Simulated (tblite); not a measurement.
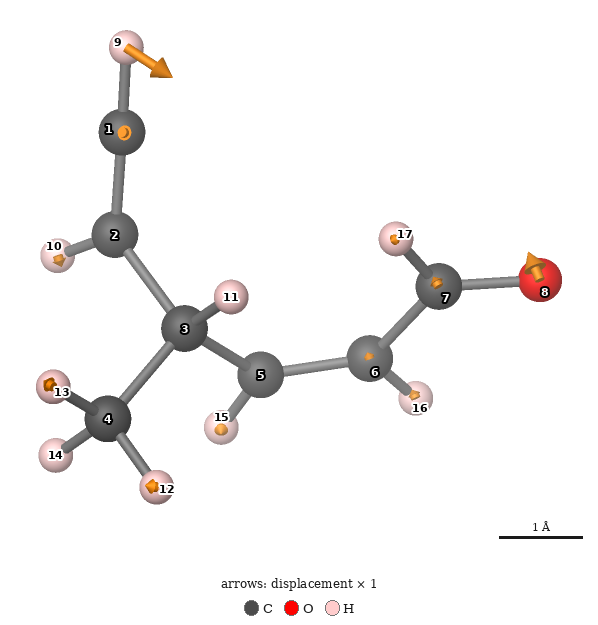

A relaxation of C₇H₉O (multiplicity 2). The starting structure is drawn; orange arrows show the displacements, at their true length. The two geometries are superimposed by the best rigid fit.

A ball-and-stick model, seen at a tilt.

Theory: tblite 0.8.0, GFN2-xTB geometry optimisation, gas phase. 

Q: Which element moves most?

A: Hydrogen: up to 0.70 Å, against 0.40 Å for oxygen.

Q: What happened in the run?

A: The largest move after the best rigid fit is that of H9, 0.70 Å. By element the largest moves are H 0.70 Å, O 0.40 Å, C 0.17 Å. Among the contacts that change: C2–C3 1.526 → 1.559 Å, C6–C7 1.481 → 1.452 Å, C7–O8 1.232 → 1.209 Å, C3–C5 1.499 → 1.480 Å. Among the angles between lasting bonds that change: C2–C1–H9 179.0° → 142.4°, C3–C2–H10 117.2° → 112.2°, C2–C3–C5 110.2° → 106.2°. Over 92 geometry steps the energy falls by 24.2 kJ/mol. The run took 0.43 s on 1 thread of Arm Neoverse V2, with other jobs on the host.
